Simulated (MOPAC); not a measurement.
# PM7 run of Si8H8 (SMILES [SiH]12[SiH]3[SiH]4[SiH]1[SiH]1[SiH]2[SiH]3[SiH]41)

Wanted: a geometry optimisation of Si8H8. 

Program for the calculation: MOPAC 23.2.5.

11 further runs of the same task are left out: 11 set aside as unsound or not needed.

## 1. The system as given

The species is Si8H8 (16 atoms), meant as a singlet with charge 0. SMILES: `[SiH]12[SiH]3[SiH]4[SiH]1[SiH]1[SiH]2[SiH]3[SiH]41`. All atoms were displaced at random from a relaxed shape. The run starts from this shape.

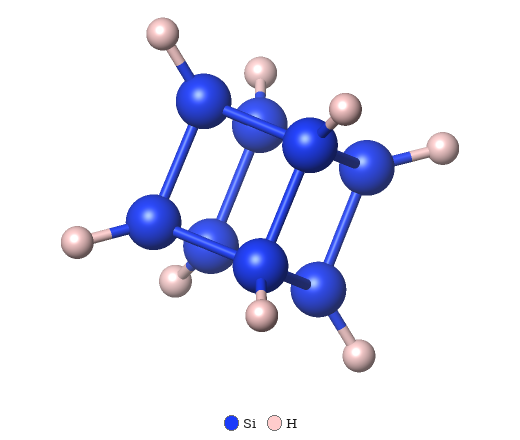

The structure, seen from a chosen angle (silicon blue, hydrogen pink).

## 2. A structure relaxation at PM7

The input, run.mop:

```
EF DISP GRADIENTS GNORM=0.05 BONDS CYCLES=300 PM7 AUX(PRECISION=6) T=10M THREADS=1
job H8Si8

Si     1.876559 1     0.736283 1    -0.372239 1
Si     1.162613 1    -0.132737 1     1.697738 1
Si     0.129657 1    -1.974680 1     0.577260 1
Si     0.889174 1    -1.086170 1    -1.520218 1
Si    -1.149554 1     0.146470 1    -1.730452 1
Si    -0.146853 1     1.976352 1    -0.577746 1
Si    -0.868086 1     1.115036 1     1.516933 1
Si    -1.881270 1    -0.711634 1     0.371303 1
H      3.257750 1     1.240091 1    -0.647555 1
H      1.984872 1    -0.243787 1     2.929284 1
H      0.223224 1    -3.393795 1     0.994035 1
H      1.508652 1    -1.879596 1    -2.593245 1
H     -1.970211 1     0.239747 1    -2.936511 1
H     -0.222357 1     3.398643 1    -0.990457 1
H     -1.513271 1     1.900509 1     2.603485 1
H     -3.235985 1    -1.281732 1     0.658266 1
```

The run is started by

```sh
$ mopac run.mop
```

run.out:

```text
MOPAC v23.2.5
PM7 CALCULATION RESULTS

 *  PM7        - The PM7 Hamiltonian to be used
 *  EF         - USE EF ROUTINE FOR MINIMUM SEARCH
 *  THREADS=1  - MULTI-THREADING NOT USED
 *  CYCLES=    - DO A MAXIMUM OF 300 STEPS
 *  GNORM      - EXIT WHEN GRADIENT NORM DROPS BELOW 0.050
 *  AUX        - OUTPUT AUXILIARY INFORMATION
 *  GRADIENTS  - ALL GRADIENTS TO BE PRINTED
 *  DISP       - PRINT DISPERSION AND HYDROGEN BOND ENERGIES
 *  BONDS      - FINAL BOND-ORDER MATRIX TO BE PRINTED
EF DISP GRADIENTS GNORM=0.05 BONDS CYCLES=300 PM7 AUX(PRECISION=6) T=10M THREADS=1
 job H8Si8

   ATOM   CHEMICAL          X               Y               Z
  NUMBER   SYMBOL      (ANGSTROMS)     (ANGSTROMS)     (ANGSTROMS)

     1      Si          1.87655900  *   0.73628300  *  -0.37223900  *
     2      Si          1.16261300  *  -0.13273700  *   1.69773800  *
     3      Si          0.12965700  *  -1.97468000  *   0.57726000  *
[... 12 lines of this table left out ...]
    16       H         -3.23598500  *  -1.28173200  *   0.65826600  *

          CARTESIAN COORDINATES

    NO.       ATOM           X           Y           Z

     1        Si          1.8766      0.7363     -0.3722
     2        Si          1.1626     -0.1327      1.6977
     3        Si          0.1297     -1.9747      0.5773
[... 12 lines of this table left out ...]
    16         H         -3.2360     -1.2817      0.6583

           Empirical Formula: H8 Si8  =    16 atoms

      MOLECULAR POINT GROUP   :   Ci

      RHF CALCULATION, NO. OF DOUBLY OCCUPIED LEVELS = 20

          Geometry optimization using EF

          DIAGONAL MATRIX USED AS START HESSIAN

 CYCLE:     1 TIME:   0.023 TIME LEFT: 10.00M  GRAD.:    87.740 HEAT:  134.2631
 CYCLE:     2 TIME:   0.023 TIME LEFT: 10.00M  GRAD.:    79.596 HEAT:  127.3276
 CYCLE:     3 TIME:   0.016 TIME LEFT: 10.00M  GRAD.:    36.587 HEAT:  120.9754
 CYCLE:     4 TIME:   0.016 TIME LEFT: 10.00M  GRAD.:    36.792 HEAT:  120.7262
 CYCLE:     5 TIME:   0.016 TIME LEFT: 10.00M  GRAD.:    19.944 HEAT:  120.1473
 CYCLE:     6 TIME:   0.016 TIME LEFT: 10.00M  GRAD.:    20.411 HEAT:  120.0811
 CYCLE:     7 TIME:   0.016 TIME LEFT: 10.00M  GRAD.:     6.608 HEAT:  119.8554
 CYCLE:     8 TIME:   0.016 TIME LEFT: 10.00M  GRAD.:    10.048 HEAT:  119.8377
 CYCLE:     9 TIME:   0.023 TIME LEFT: 10.00M  GRAD.:     5.324 HEAT:  119.7564
 CYCLE:    10 TIME:   0.016 TIME LEFT: 10.00M  GRAD.:     5.636 HEAT:  119.6932
 CYCLE:    11 TIME:   0.016 TIME LEFT: 10.00M  GRAD.:     9.324 HEAT:  119.6854
 CYCLE:    12 TIME:   0.016 TIME LEFT: 10.00M  GRAD.:     3.109 HEAT:  119.6343
 CYCLE:    13 TIME:   0.016 TIME LEFT: 10.00M  GRAD.:     2.160 HEAT:  119.6235
 CYCLE:    14 TIME:   0.016 TIME LEFT: 10.00M  GRAD.:     2.090 HEAT:  119.6145
 CYCLE:    15 TIME:   0.023 TIME LEFT: 10.00M  GRAD.:     2.310 HEAT:  119.6063
 CYCLE:    16 TIME:   0.016 TIME LEFT: 10.00M  GRAD.:     1.651 HEAT:  119.5996
 CYCLE:    17 TIME:   0.016 TIME LEFT: 10.00M  GRAD.:     1.137 HEAT:  119.5948
 CYCLE:    18 TIME:   0.016 TIME LEFT:  9.99M  GRAD.:     1.019 HEAT:  119.5926
 CYCLE:    19 TIME:   0.016 TIME LEFT:  9.99M  GRAD.:     0.925 HEAT:  119.5904
 CYCLE:    20 TIME:   0.016 TIME LEFT:  9.99M  GRAD.:     0.733 HEAT:  119.5887
 CYCLE:    21 TIME:   0.016 TIME LEFT:  9.99M  GRAD.:     0.514 HEAT:  119.5879
 CYCLE:    22 TIME:   0.023 TIME LEFT:  9.99M  GRAD.:     0.380 HEAT:  119.5874
 CYCLE:    23 TIME:   0.016 TIME LEFT:  9.99M  GRAD.:     0.299 HEAT:  119.5870
 CYCLE:    24 TIME:   0.016 TIME LEFT:  9.99M  GRAD.:     0.219 HEAT:  119.5868
 CYCLE:    25 TIME:   0.016 TIME LEFT:  9.99M  GRAD.:     0.149 HEAT:  119.5867
 CYCLE:    26 TIME:   0.016 TIME LEFT:  9.99M  GRAD.:     0.120 HEAT:  119.5867
 CYCLE:    27 TIME:   0.016 TIME LEFT:  9.99M  GRAD.:     0.119 HEAT:  119.5867
 CYCLE:    28 TIME:   0.016 TIME LEFT:  9.99M  GRAD.:     0.126 HEAT:  119.5866
 CYCLE:    29 TIME:   0.016 TIME LEFT:  9.99M  GRAD.:     0.117 HEAT:  119.5866
 CYCLE:    30 TIME:   0.023 TIME LEFT:  9.99M  GRAD.:     0.078 HEAT:  119.5866
 CYCLE:    31 TIME:   0.016 TIME LEFT:  9.99M  GRAD.:     0.052 HEAT:  119.5866
 CYCLE:    32 TIME:   0.016 TIME LEFT:  9.99M  GRAD.:     0.049 HEAT:  119.5865

     GRADIENT =  0.04875 IS LESS THAN CUTOFF =  0.05000

 -------------------------------------------------------------------------------
 EF DISP GRADIENTS GNORM=0.05 BONDS CYCLES=300 PM7 AUX(PRECISION=6) T=10M THREADS=1
 job H8Si8

     GEOMETRY OPTIMISED USING EIGENVECTOR FOLLOWING (EF).
     SCF FIELD WAS ACHIEVED

                              PM7 CALCULATION

          FINAL HEAT OF FORMATION =        119.58655 KCAL/MOL =     500.35011 KJ/MOL

          TOTAL ENERGY            =     -21099.15796 KCAL/MOL = ELECTRONIC ENERGY + CORE-CORE REPULSION
          ENERGY OF ATOMS         =      21218.95246 KCAL/MOL
                              SUM =        119.79450 KCAL/MOL
          DISPERSION ENERGY       =         -0.20795 KCAL/MOL
                              SUM =        119.58655 KCAL/MOL = FINAL HEAT OF FORMATION

          TOTAL ENERGY            =       -914.94609 EV
          ELECTRONIC ENERGY       =      -4012.65454 EV
          CORE-CORE REPULSION     =       3097.70846 EV
          COSMO AREA              =        222.12 SQUARE ANGSTROMS
          COSMO VOLUME            =        279.44 CUBIC ANGSTROMS

          GRADIENT NORM           =          0.04875          =       0.01219 PER ATOM
          IONIZATION POTENTIAL    =          9.906281 EV
          HOMO LUMO ENERGIES (EV) =         -9.906 -1.196
          NO. OF FILLED LEVELS    =         20
          MOLECULAR WEIGHT        =        232.7472         POINT GROUP:  Oh

          MOLECULAR DIMENSIONS (Angstroms)

            Atom       Atom       Distance
            H    16    H     9     6.88857
            H    12    H    15     6.49439
            H    13    H    10     5.62433

          SCF CALCULATIONS        =         33

          WALL-CLOCK TIME         =      0.563 SECONDS
          COMPUTATION TIME        =      0.562 SECONDS

       FINAL  POINT  AND  DERIVATIVES

   PARAMETER     ATOM    TYPE            VALUE        GRADIENT
      1          1 Si    CARTESIAN X     1.823169      0.006774  KCAL/ANGSTROM
      2          1 Si    CARTESIAN Y     0.715112      0.004292  KCAL/ANGSTROM
      3          1 Si    CARTESIAN Z    -0.368941     -0.001390  KCAL/ANGSTROM
      4          2 Si    CARTESIAN X     1.108549     -0.016261  KCAL/ANGSTROM
      5          2 Si    CARTESIAN Y    -0.129802     -0.000614  KCAL/ANGSTROM
      6          2 Si    CARTESIAN Z     1.642132     -0.000923  KCAL/ANGSTROM
      7          3 Si    CARTESIAN X     0.130683     -0.000206  KCAL/ANGSTROM
      8          3 Si    CARTESIAN Y    -1.897330      0.007243  KCAL/ANGSTROM
      9          3 Si    CARTESIAN Z     0.552137     -0.001677  KCAL/ANGSTROM
     10          4 Si    CARTESIAN X     0.845212     -0.027949  KCAL/ANGSTROM
     11          4 Si    CARTESIAN Y    -1.052481     -0.004773  KCAL/ANGSTROM
     12          4 Si    CARTESIAN Z    -1.458981     -0.003805  KCAL/ANGSTROM
     13          5 Si    CARTESIAN X    -1.104641      0.011051  KCAL/ANGSTROM
     14          5 Si    CARTESIAN Y     0.143512      0.000705  KCAL/ANGSTROM
     15          5 Si    CARTESIAN Z    -1.649281     -0.004232  KCAL/ANGSTROM
     16          6 Si    CARTESIAN X    -0.126754     -0.000379  KCAL/ANGSTROM
     17          6 Si    CARTESIAN Y     1.911125      0.001439  KCAL/ANGSTROM
     18          6 Si    CARTESIAN Z    -0.559167      0.003625  KCAL/ANGSTROM
     19          7 Si    CARTESIAN X    -0.841385      0.019994  KCAL/ANGSTROM
     20          7 Si    CARTESIAN Y     1.066126     -0.002529  KCAL/ANGSTROM
     21          7 Si    CARTESIAN Z     1.451812     -0.000022  KCAL/ANGSTROM
     22          8 Si    CARTESIAN X    -1.819285     -0.000500  KCAL/ANGSTROM
     23          8 Si    CARTESIAN Y    -0.701460     -0.005736  KCAL/ANGSTROM
     24          8 Si    CARTESIAN Z     0.361720     -0.000624  KCAL/ANGSTROM
     25          9  H    CARTESIAN X     3.157218      0.005256  KCAL/ANGSTROM
     26          9  H    CARTESIAN Y     1.234248      0.007603  KCAL/ANGSTROM
     27          9  H    CARTESIAN Z    -0.636729     -0.002152  KCAL/ANGSTROM
     28         10  H    CARTESIAN X     1.919409      0.006524  KCAL/ANGSTROM
     29         10  H    CARTESIAN Y    -0.229989     -0.001659  KCAL/ANGSTROM
     30         10  H    CARTESIAN Z     2.847709      0.004056  KCAL/ANGSTROM
     31         11  H    CARTESIAN X     0.224692     -0.009461  KCAL/ANGSTROM
     32         11  H    CARTESIAN Y    -3.292437      0.005960  KCAL/ANGSTROM
     33         11  H    CARTESIAN Z     0.959163      0.002465  KCAL/ANGSTROM
     34         12  H    CARTESIAN X     1.462780      0.001029  KCAL/ANGSTROM
     35         12  H    CARTESIAN Y    -1.828590      0.001857  KCAL/ANGSTROM
     36         12  H    CARTESIAN Z    -2.525306      0.000200  KCAL/ANGSTROM
     37         13  H    CARTESIAN X    -1.915212      0.002773  KCAL/ANGSTROM
     38         13  H    CARTESIAN Y     0.243551     -0.003875  KCAL/ANGSTROM
     39         13  H    CARTESIAN Z    -2.854974      0.003976  KCAL/ANGSTROM
     40         14  H    CARTESIAN X    -0.220791      0.009298  KCAL/ANGSTROM
     41         14  H    CARTESIAN Y     3.306124     -0.000234  KCAL/ANGSTROM
     42         14  H    CARTESIAN Z    -0.966518     -0.003356  KCAL/ANGSTROM
     43         15  H    CARTESIAN X    -1.459452      0.000062  KCAL/ANGSTROM
     44         15  H    CARTESIAN Y     1.842122     -0.000790  KCAL/ANGSTROM
     45         15  H    CARTESIAN Z     2.517978      0.001655  KCAL/ANGSTROM
     46         16  H    CARTESIAN X    -3.153435     -0.008004  KCAL/ANGSTROM
     47         16  H    CARTESIAN Y    -1.220423     -0.008887  KCAL/ANGSTROM
     48         16  H    CARTESIAN Z     0.629255      0.002205  KCAL/ANGSTROM

   ATOM   CHEMICAL          X               Y               Z
  NUMBER   SYMBOL      (ANGSTROMS)     (ANGSTROMS)     (ANGSTROMS)

     1      Si          1.82316935  *   0.71511205  *  -0.36894084  *
     2      Si          1.10854862  *  -0.12980152  *   1.64213186  *
     3      Si          0.13068300  *  -1.89733025  *   0.55213654  *
[... 12 lines of this table left out ...]
    16       H         -3.15343453  *  -1.22042272  *   0.62925509  *

                             CARTESIAN COORDINATES

   1   Si        1.823169355     0.715112050    -0.368940840
   2   Si        1.108548624    -0.129801518     1.642131860
   3   Si        0.130683002    -1.897330247     0.552136540
[... 12 lines of this table left out ...]
  16    H       -3.153434527    -1.220422715     0.629255085

           Empirical Formula: H8 Si8  =    16 atoms

      MOLECULAR POINT GROUP   :   Oh

                  EIGENVALUES
 -29.48724 -18.41890 -18.41881 -18.41841 -14.60429 -14.60404 -14.60382 -14.07384
 -13.71160 -12.89781 -12.89772 -12.89766 -11.63550 -11.63547  -9.91757  -9.91753
  -9.91741  -9.90691  -9.90647  -9.90628  -1.19635  -1.19627  -1.19624  -0.64060
[... 6 lines of this table left out ...]
  22.79098  22.79106  23.52602  23.52606  23.52607  23.67144  24.07734  24.07735

              NET ATOMIC CHARGES AND DIPOLE CONTRIBUTIONS

  ATOM NO.   TYPE          CHARGE      No. of ELECS.   s-Pop       p-Pop       d-Pop
    1         Si          -0.071594        4.0716     0.84232     3.11042     0.11884
    2         Si          -0.071594        4.0716     0.84232     3.11042     0.11885
    3         Si          -0.071578        4.0716     0.84232     3.11040     0.11886
[... 12 lines of this table left out ...]
   16          H           0.071580        0.9284     0.92842
 DIPOLE           X         Y         Z       TOTAL
 POINT-CHG.    -0.000    -0.000    -0.000     0.000
 HYBRID         0.000     0.000     0.001     0.001
 SUM            0.000     0.000     0.000     0.000

          ATOMIC ORBITAL ELECTRON POPULATIONS

     Atom    s        px        py        pz      x^2-y^2     xz        z^2       yz        xy
    1 Si   0.84232   1.01893   1.04410   1.04740   0.02707   0.02352   0.02176   0.01831   0.02820
    2 Si   0.84232   1.03762   1.04845   1.02436   0.01892   0.03017   0.02748   0.02228   0.01999
    3 Si   0.84232   1.04842   1.01616   1.04582   0.02929   0.01666   0.02152   0.02673   0.02466
[... 4 lines of this table left out ...]
    8 Si   0.84232   1.01892   1.04413   1.04740   0.02707   0.02351   0.02176   0.01831   0.02819
    9  H   0.92842
   10  H   0.92841
   11  H   0.92841
   12  H   0.92842
   13  H   0.92842
   14  H   0.92842
   15  H   0.92841
   16  H   0.92842

          BONDING CONTRIBUTION OF EACH M.O.

  2.4018  2.2259  2.2259  2.2259  2.0336  2.0336  2.0336  2.0202  2.0185  2.0254
  2.0254  2.0254  1.9043  1.9043  1.8953  1.8953  1.8953  1.9721  1.9721  1.9720
 -2.0158 -2.0158 -2.0158 -2.0417 -2.0417 -1.7938 -1.7938 -1.7938 -1.8347 -1.8347
[... 4 lines of this table left out ...]
 -0.1037 -0.0579 -0.0579 -0.0579 -0.0824 -0.0824 -0.0824 -0.1036 -0.0351 -0.0351

            (VALENCIES)   BOND ORDERS

     1 Si     (4.093)     2 Si 0.982     4 Si 0.982     6 Si 0.982     9  H 0.977     3 Si 0.048     7 Si 0.048
                          5 Si 0.048     8 Si 0.012

[... 35 lines of this table left out ...]
    16  H     (0.995)     8 Si 0.977

 *                    *
 * JOB ENDED NORMALLY *
 *                    *

 TOTAL JOB TIME:             0.57 SECONDS

 == MOPAC DONE ==
```

It took 0.58 s on 1 thread of Arm Neoverse V1, shared host.

The path in brief:

```
step  energy from the first frame kept (eV)  largest force (eV/Å)
   0                                 0.0000                1.6297
   2                                -0.5762                0.5685
   4                                -0.6121                0.4575
   6                                -0.6248                0.1510
   8                                -0.6291                0.1205
  10                                -0.6321                0.1954
  12                                -0.6348                0.0440
  14                                -0.6356                0.0508
  16                                -0.6361                0.0216
  18                                -0.6363                0.0173
  20                                -0.6364                0.0136
  22                                -0.6364                0.0078
  24                                -0.6364                0.0029
  26                                -0.6364                0.0019
  28                                -0.6364                0.0026
  30                                -0.6364                0.0011
  31                                -0.6364                0.0012
```

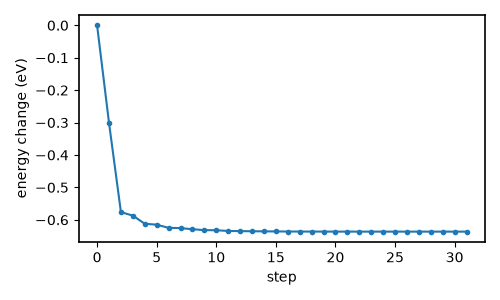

Energy along the run.

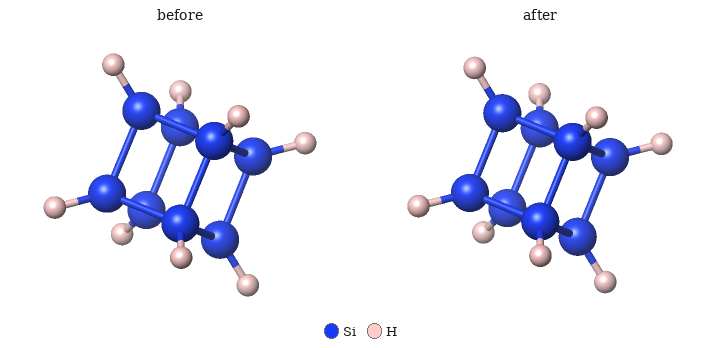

Before and after, at one scale.

After the run. Some bond lengths: Si1–Si2 2.295 Å, Si2–Si3 2.295 Å, Si1–Si4 2.295 Å, Si3–Si4 2.295 Å, Si4–Si5 2.295 Å, Si1–Si6 2.295 Å, Si5–Si6 2.295 Å, Si2–Si7 2.295 Å, Si6–Si7 2.295 Å, Si3–Si8 2.295 Å, Si5–Si8 2.295 Å, Si7–Si8 2.295 Å, Si1–H9 1.456 Å, Si2–H10 1.456 Å, Si3–H11 1.456 Å, Si4–H12 1.456 Å. Some angles: Si1–Si2–Si3 90.0°, Si1–Si2–Si7 90.0°, Si3–Si2–Si7 90.0°, Si2–Si1–Si4 90.0°, Si2–Si1–Si6 90.0°, Si4–Si1–Si6 90.0°, Si2–Si3–Si4 90.0°, Si2–Si3–Si8 90.0°, Si4–Si3–Si8 90.0°, Si1–Si4–Si3 90.0°.

## 3. Results

At PM7:

| quantity | value |
| --- | --- |
| total energy at the end | -33.62365 Eh |
| dipole moment | 0.00 D |
| HOMO energy | -9.91 eV |
| LUMO energy | -1.20 eV |
| HOMO–LUMO gap | 8.71 eV |
| dispersion energy | -0.87 kJ/mol |
| heat of formation | 119.6 kcal/mol |

What this shows: At the final geometry: Some bond lengths: Si1–Si2 2.295 Å, Si2–Si3 2.295 Å, Si1–Si4 2.295 Å, Si3–Si4 2.295 Å, Si4–Si5 2.295 Å, Si1–Si6 2.295 Å, Si5–Si6 2.295 Å, Si2–Si7 2.295 Å, Si6–Si7 2.295 Å, Si3–Si8 2.295 Å, Si5–Si8 2.295 Å, Si7–Si8 2.295 Å, Si1–H9 1.456 Å, Si2–H10 1.456 Å, Si3–H11 1.456 Å, Si4–H12 1.456 Å. Some angles: Si1–Si2–Si3 90.0°, Si1–Si2–Si7 90.0°, Si3–Si2–Si7 90.0°, Si2–Si1–Si4 90.0°, Si2–Si1–Si6 90.0°, Si4–Si1–Si6 90.0°, Si2–Si3–Si4 90.0°, Si2–Si3–Si8 90.0°, Si4–Si3–Si8 90.0°, Si1–Si4–Si3 90.0°. The optimisation took 31 steps and changed the energy by -0.636 eV.
